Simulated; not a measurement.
# Foreign atoms in BN: formation energies and levels

Foreign atoms in BN (F4̄3m): Hf on a B site (Hf_B); Ag on a B site (Ag_B); Ti on a B site (Ti_B); Cd on a B site (Cd_B); Ca on a B site (Ca_B); Au on a B site (Au_B). All were run with r²SCAN. Each line is the lowest formation energy of one defect, its slope the charge, its dots the transition levels. Chemical potentials are those of the pure elements.

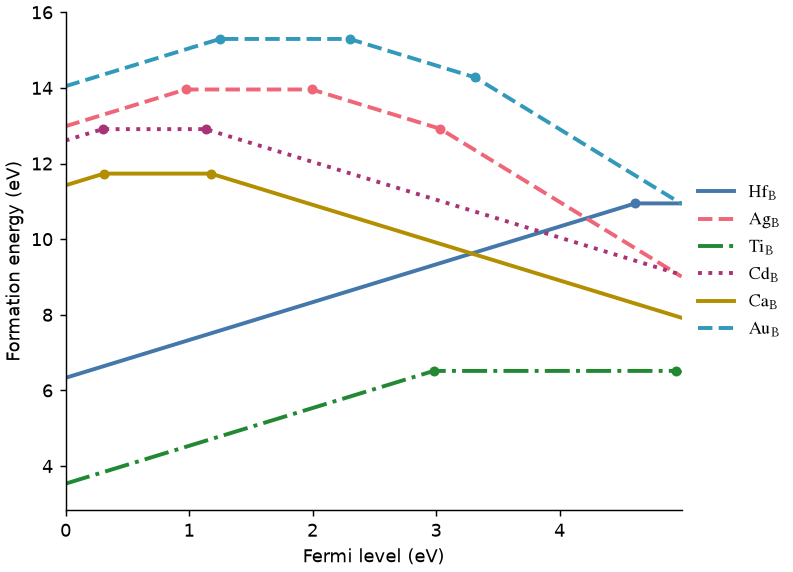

Hf_B is a donor with its level in the gap, 0.37 eV below the conduction edge. Ag_B, Cd_B, Ca_B and Au_B can act either way, depending on the Fermi level.

| defect | charge states | transition levels above the valence edge (eV) |
| --- | --- | --- |
| Hf_B | +1 to 0 | +1/0 at 4.61 |
| Ag_B | +1 to −2 | +1/0 at 0.97, 0/−1 at 1.99 and −1/−2 at 3.03 |
| Ti_B | +1 to −1 | +1/0 at 2.98 and 0/−1 at 4.94 |
| Cd_B | +1 to −1 | +1/0 at 0.30 and 0/−1 at 1.13 |
| Ca_B | +1 to −1 | +1/0 at 0.31 and 0/−1 at 1.18 |
| Au_B | +1 to −2 | +1/0 at 1.25, 0/−1 at 2.30 and −1/−2 at 3.32 |

Charged states carry finite-size corrections of up to 0.81 eV. Levels within about 0.2 eV of a band edge can't be told from shallow ones in a cell of 128 atoms. The gap is 4.99 eV in r²SCAN, as a rule still less than the measured one. Compounds of the foreign elements can set lower chemical potentials, which raises each defect's energy by an amount of its own and leaves its levels alone; so compare slopes and levels rather than heights.

Values given without a source come from calculations.

Measured cost of this study's runs, whether or not they are used above, on shared hosts:

| run | level | formula | atoms | charge | k-mesh | cutoff | hardware | runs | wall time |
| --- | --- | --- | --- | --- | --- | --- | --- | --- | --- |
| relaxation of atoms | r2SCAN | various | 128 | -2 to +1 | 1×1×1 | 500 eV | 4 threads of Arm Neoverse V2 | 9 | 58 s to 7.4 min each |
| relaxation of atoms | r2SCAN, spin-polarised | HfB63N64; AgB63N64; TiB63N64 | 128 | -1 to +1 | 1×1×1 | 500 eV | 4 threads of Arm Neoverse V2 | 8 | 5.9 to 11 min each |
| SCF and bands | r2SCAN | BN | 2 | 0 | 13×13×13 | 500 eV | 4 threads of Arm Neoverse V2 | 6 | 1.8 to 1.9 s each |
| SCF, from a saved state | r2SCAN | HfB63N64; AgB63N64; TiB63N64 | 128 | -2 to +1 | 2×2×2 | 500 eV | 4 threads of Arm Neoverse V2 | 10 | 2.4 to 3.4 min each |
| SCF, from a saved state | r2SCAN, spin-polarised | HfB63N64; TiB63N64 | 128 | 0 | 2×2×2 | 500 eV | 4 threads of Arm Neoverse V2 | 6 | 6 to 19 min each |
| SCF and fields at the nuclei, from a saved state | r2SCAN, spin-polarised | HfB63N64; AgB63N64; TiB63N64 | 128 | -1 to +1 | 2×2×2 | 500 eV | 4 threads of Arm Neoverse V2 | 8 | 5.4 to 7.1 min each |
| SCF | r2SCAN | BN | 128 | 0 | 2×2×2 | 500 eV | 4 threads of Arm Neoverse V2 | 3 | 68 to 76 s each |
| place-levels (post-processing) | r2SCAN | HfB63N64; AgB63N64; TiB63N64 | 128 | 0 | – | – | 4 threads of Arm Neoverse V2 | 3 | 0.89 to 1.2 s each |
| relaxation of atoms | r2SCAN | CdB63N64; BN; B63AuN64 | various | -2 to +1 | 1×1×1 | 500 eV | 4 threads of Arm Neoverse V1 | 6 | 81 s to 8 min each |
| relaxation of atoms | r2SCAN, spin-polarised | CdB63N64; B63AuN64 | 128 | -1 to +1 | 1×1×1 | 500 eV | 4 threads of Arm Neoverse V1 | 6 | 7.8 to 17 min each |
| SCF and bands | r2SCAN | BN | 2 | 0 | 13×13×13 | 500 eV | 4 threads of Arm Neoverse V1 | 4 | 2.3 to 2.8 s each |
| SCF, from a saved state | r2SCAN | CdB63N64; B63AuN64 | 128 | -2 to +1 | 2×2×2 | 500 eV | 4 threads of Arm Neoverse V1 | 8 | 2.7 to 4.1 min each |
| SCF, from a saved state | r2SCAN, spin-polarised | CdB63N64 | 128 | 0 | 2×2×2 | 500 eV | 4 threads of Arm Neoverse V1 | 3 | 6 to 9 min each |
| SCF and fields at the nuclei, from a saved state | r2SCAN, spin-polarised | CdB63N64; B63AuN64 | 128 | -1 to +1 | 2×2×2 | 500 eV | 4 threads of Arm Neoverse V1 | 6 | 7.4 to 11 min each |
| SCF | r2SCAN | BN | 128 | 0 | 2×2×2 | 500 eV | 4 threads of Arm Neoverse V1 | 2 | 93 to 95 s each |
| place-levels (post-processing) | r2SCAN | CdB63N64; B63AuN64 | 128 | 0 | – | – | 4 threads of Arm Neoverse V1 | 2 | 0.88 to 1.6 s each |
| relaxation of atoms | r2SCAN | CaB63N64; BN | 128 | -1 to +1 | 1×1×1 | 500 eV | 8 threads of Arm Neoverse V2 | 3 | 35 s to 3.6 min each |
| relaxation of atoms | r2SCAN, spin-polarised | CaB63N64 | 128 | 0 to +1 | 1×1×1 | 500 eV | 8 threads of Arm Neoverse V2 | 2 | 4.6 min each |
| SCF and bands | r2SCAN | BN | 2 | 0 | 13×13×13 | 500 eV | 8 threads of Arm Neoverse V2 | 2 | 1.1 to 1.2 s each |
| SCF, from a saved state | r2SCAN | CaB63N64 | 128 | -1 to +1 | 2×2×2 | 500 eV | 8 threads of Arm Neoverse V2 | 2 | 59 to 88 s each |
| SCF, from a saved state | r2SCAN, spin-polarised | CaB63N64 | 128 | 0 | 2×2×2 | 500 eV | 8 threads of Arm Neoverse V2 | 3 | 2.7 to 3.9 min each |
| SCF and fields at the nuclei, from a saved state | r2SCAN, spin-polarised | CaB63N64 | 128 | 0 to +1 | 2×2×2 | 500 eV | 8 threads of Arm Neoverse V2 | 2 | 3.4 to 3.8 min each |
| SCF | r2SCAN | BN | 128 | 0 | 2×2×2 | 500 eV | 8 threads of Arm Neoverse V2 | 1 | 38 s |
| place-levels (post-processing) | r2SCAN | CaB63N64 | 128 | 0 | – | – | 8 threads of Arm Neoverse V2 | 1 | 0.82 s |

Each time is that of one step. Some steps read the files of earlier runs, which need not all be listed here.
